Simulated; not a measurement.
**C$_{2}$H$_{5}$BrSi (SMILES C=C[SiH2]Br): density, localisation and related maps**

```xyz
9

C    -0.5268    2.2405    0.4284
C    -1.7827    2.2384   -0.0577
Br   -0.1812   -0.7993   -1.0142
Si    0.7217    0.8653    0.1970
H    -0.1847    3.1158    1.0147
H    -2.4746    3.0809    0.1124
H    -2.1692    1.3890   -0.6475
H     1.9417    1.3556   -0.5310
H     1.1512    0.2931    1.5187
```

Geometry: PBE-D3(BJ)/def2-SVP.

These are results of isolated molecule in a Gaussian basis; Kohn-Sham density functional theory, functional PBE0, not measurements.

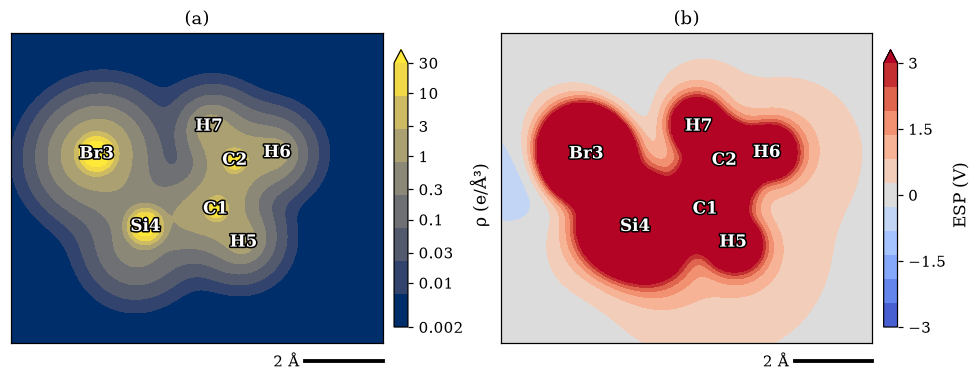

Figure 1. (a) total electron density; (b) electrostatic potential on the plane of atoms C1, C2 and H6.

Read the bonding off the picture.

The plane passes through C, Br, Si and H nuclei.
C–C (1.35 Å): the density is about 2.3 e/Å³ at the midpoint.
C–Si (1.87 Å): the density is about 0.97 e/Å³ at the midpoint.
Si–Br (2.25 Å): the density is about 0.74 e/Å³ at the midpoint.
C–H (1.10 Å): the density is about 2 e/Å³ at the midpoint.
In this plane, outside the dense part of the molecule, the potential is most negative (−0.4 V) near Br3.

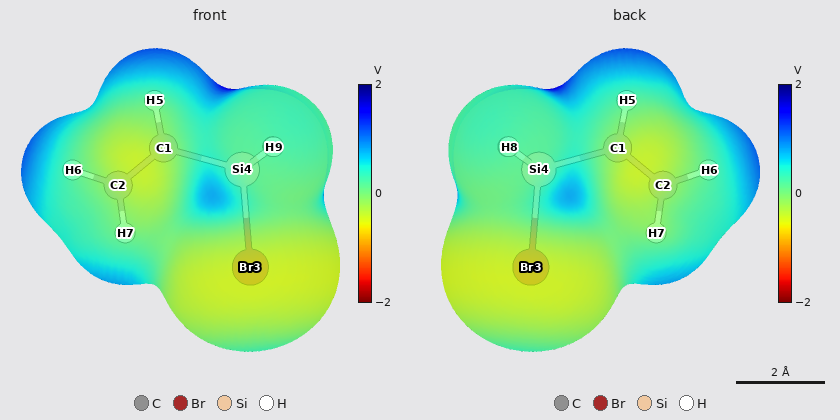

Figure 2. The molecular electrostatic potential painted on the density surface at 0.002 e/bohr³, seen from the front and from behind; red is negative and blue positive.

Where is the surface potential most negative and most positive?

The most negative region (about −0.5 V, or −12 kcal/mol for a unit charge) lies over C1, C2 and Br3, the most positive (about +1.7 V, or +39 kcal/mol for a unit charge) over Si4. Br3 shows a σ-hole: about +0.3 V at the tip opposite its bond, against about −0.3 V on its flanks.

What dipole moment does the calculation give?

Its dipole moment is 1.79 D.

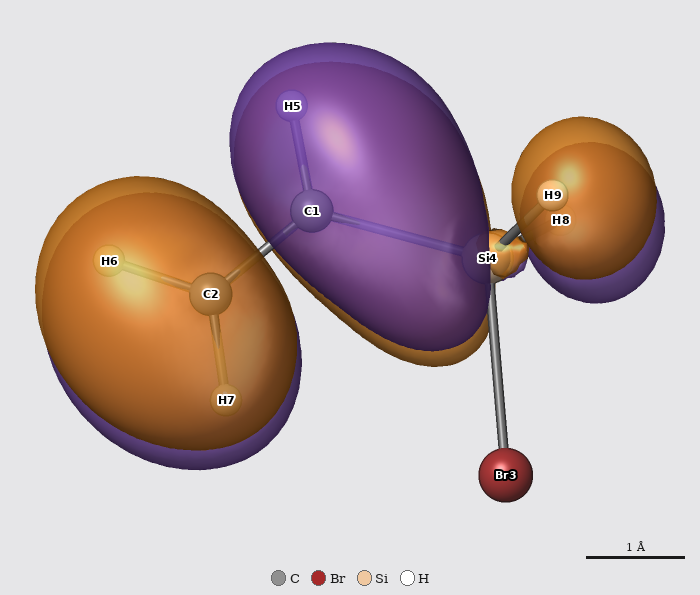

Figure 3. The LUMO at ±0.06 Å⁻³ᐟ² (orange and purple are the two phases), seen across its widest extent.

What is the character of this orbital?

Its weight (Hirshfeld) is mainly on C2 (about 35 %), C1 (about 30 %) and Si4 (about 15 %); π-antibonding (π*) across C2–C1. Its energy is −0.88 eV.

The run behind this (9 atoms in its input) took 9.6 s of wall time on 2 threads of Arm Neoverse V1. Launch command: `dft run input.yaml --threads 2 --pin off --max-ram 4350MiB --events-out events.jsonl --progress --plain --runs-dir runs`. The host was shared, so the time is rough. The program was a development build.
